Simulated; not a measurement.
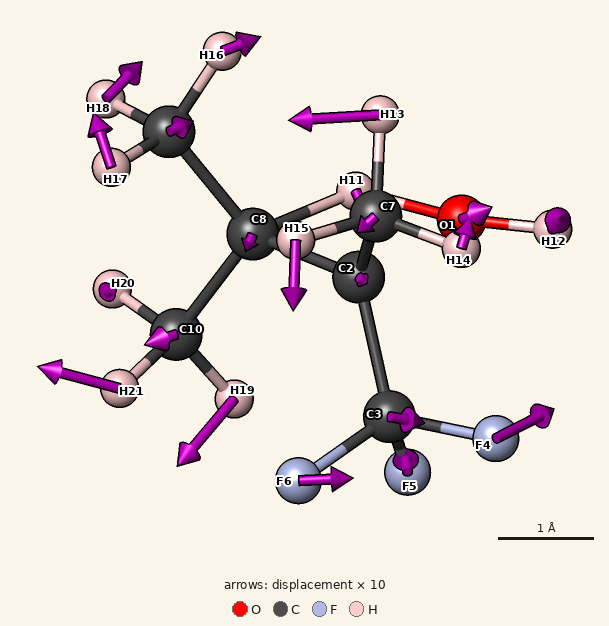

A constrained relaxation of C₆H₁₁F₃O. The starting structure is drawn; purple arrows show the displacements, 10 times their true length. The two geometries are superimposed by the best rigid fit.

The picture is a ball-and-stick view, seen at a tilt.

The reaction that was planned forms O1–H11 and breaks O1–C2, C8–H11 (atoms numbered from 1 in input order).

All numbers below come from RKS PBE0-D4/def2-SVP. Set-up: held fixed: the distance between atoms 1 (O) and 11 (H), the distance between atoms 1 (O) and 2 (C), the distance between atoms 8 (C) and 11 (H), counting from 1; force threshold 0.08 eV/Å; at most 120 steps.

What happened in the run?

Answer. The optimiser took 5 steps. The atom that moves furthest after the best rigid fit is an H atom (0.11 Å). By element the largest moves are H 0.11 Å, F 0.10 Å, C 0.05 Å, O 0.05 Å. Among the contacts that change: H–O 0.994 → 0.979 Å, C–H 1.092 → 1.107 Å, C–F 1.336 → 1.326 Å, C–C 1.515 → 1.522 Å. Bond angles that change, for instance: C–C–H 79.9° → 77.2°.

The PBE0-D4/def2-SVP run behind this (21 atoms in its input) took 47 s on one NVIDIA H100 GPU, with 4 threads (processor not recorded). The GPU was shared, and the program was a development build.
